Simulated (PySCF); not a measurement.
Consider C2H4BrFSi (SMILES F[SiH2]/C=C/Br).

Input

```
{"job": {"kind": "uv", "xc": "B3LYP", "basis": "def2-SVPD", "nstates": 8, "ntriplets": 3}, "charge": 0, "multiplicity": 1}
F     -1.528669    -1.450107    -0.043502
Si    -1.388828     0.150039     0.059371
C      0.452258     0.524398     0.016423
C      1.371864    -0.418922    -0.083204
Br     3.237593    -0.067216    -0.128100
H     -1.977241     0.508508     1.339756
H     -2.067814     0.673155    -1.115165
H      0.764025     1.558122     0.076303
H      1.150373    -1.471983    -0.147062
```

Command:

```sh
OMP_NUM_THREADS=1 python probes_run.py task.json out
```

Geometry: GFN2-xTB.

Level of theory: PySCF, B3LYP/def2-SVPD, SCF density, gas phase.

> What will maps of the electron density and electron localisation function show?

C–C (1.32 Å): ρ at the midpoint is about 2.3 e/Å³; the ELF peaks at about 0.90 between the atoms; a short, multiple covalent bond.
Si–F (1.61 Å): ρ is about 1 e/Å³ halfway; the ELF peaks at about 0.85 in the valence shell of F, 0.5 Å from its nucleus, and is about 0.50 at the midpoint.
C–Si (1.88 Å): the density is about 0.96 e/Å³ at the midpoint; the ELF peaks at about 0.95 between the atoms (a shared electron pair).
C–Br (1.90 Å): ρ is about 1.1 e/Å³ halfway; the ELF peaks at about 0.90 between the atoms; localised, covalent bonding.

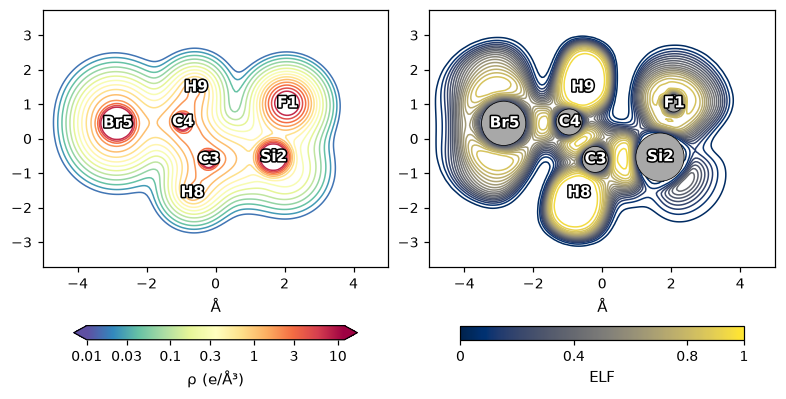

Computed electron density and electron localisation function on the plane of atoms F1, Si2 and C3, in this order. Grey discs cover the atomic cores in the ELF map. 

Cost: the TDDFT B3LYP/def2-SVPD run behind this (9 atoms in its input) took 28 s on one thread of Arm Neoverse V1, with a peak memory of 0.63 GiB. The host was shared, so the time is rough.
